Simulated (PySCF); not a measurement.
# Run report: N2H4, core-level calculation

The run: core-level calculation of N2H4. Method and program: delta-SCF UKS SCAN, unc-def2-TZVP on the ionised atom, pcseg-1 elsewhere, spin-free X2C (PySCF 2.14.0).

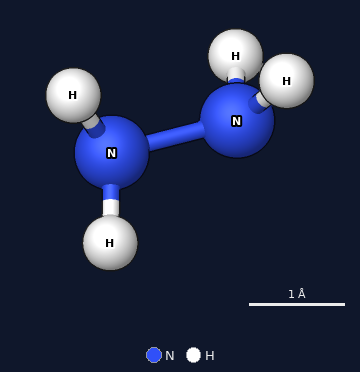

*The input geometry (ball-and-stick view, seen at a tilt).*

Bond lengths as drawn: H–N 1.02 Å and N–N 1.40 Å.

Summary:

| quantity | value |
| --- | --- |
| outcome | converged |
| hardware | 1 CPU thread, shared host |
| wall time | 2.5 s |
| peak memory | 0.28 GiB |

Input:
```
{"job": {"kind": "xps", "basis": "unc-def2-TZVP"}, "charge": 0, "multiplicity": 1}
N     -0.569741    -0.404098     0.221665
N      0.668554     0.253531     0.172040
H     -1.205484     0.132627     0.806874
H     -1.012161    -0.505997    -0.693272
H      1.403518    -0.436276     0.037456
H      0.739751     0.929776    -0.589598
```

The first line tells a small driver script what to run in PySCF; the rest is the geometry in Å.

Command:
```bash
OMP_NUM_THREADS=1 python <driver script> task.json out
```

Output:
```
ground state, core basis on atom 0 (N), 80 functions
  cycle   1  E = -111.84322455  |g| = 4.01e-01
  cycle   2  E = -111.81111680  |g| = 5.57e-01
  cycle   3  E = -111.87888228  |g| = 5.11e-02
  cycle   4  E = -111.87933531  |g| = 1.54e-02
  cycle   5  E = -111.87936610  |g| = 8.87e-03
  cycle   6  E = -111.87938090  |g| = 7.07e-04
  cycle   7  E = -111.87938088  |g| = 1.69e-04
  E(ground) = -111.88266190 Eh
hole in N 1s of atom 0
  cycle   1  E = -96.29087562  |g| = 1.84e+00
  cycle   2  E = -95.68587438  |g| = 2.06e+00
  cycle   3  E = -96.91059500  |g| = 4.02e-01
  cycle   4  E = -96.95414971  |g| = 1.34e-01
  cycle   5  E = -96.96076074  |g| = 5.18e-02
  cycle   6  E = -96.96190698  |g| = 7.70e-03
  cycle   7  E = -96.96193688  |g| = 1.90e-03
  cycle   8  E = -96.96194059  |g| = 7.63e-04
  cycle   9  E = -96.96194123  |g| = 1.74e-04
  E(ion) = -96.96475830 Eh   <S^2> = 0.7680   hole on atom = 1.000   binding energy = 405.937 eV
```

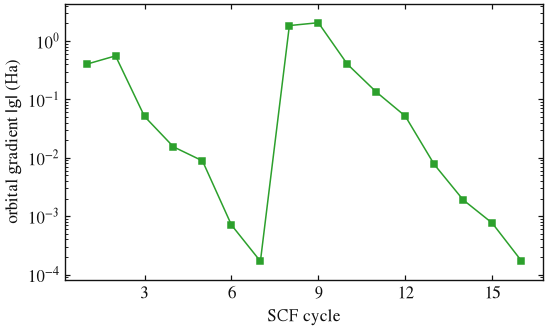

*Convergence of the self-consistent field: orbital gradient |g| against the SCF cycle.*

All cycles printed in the log are drawn one after another.

Hardware used: one thread of Arm Neoverse N1. The machine was shared with other jobs.
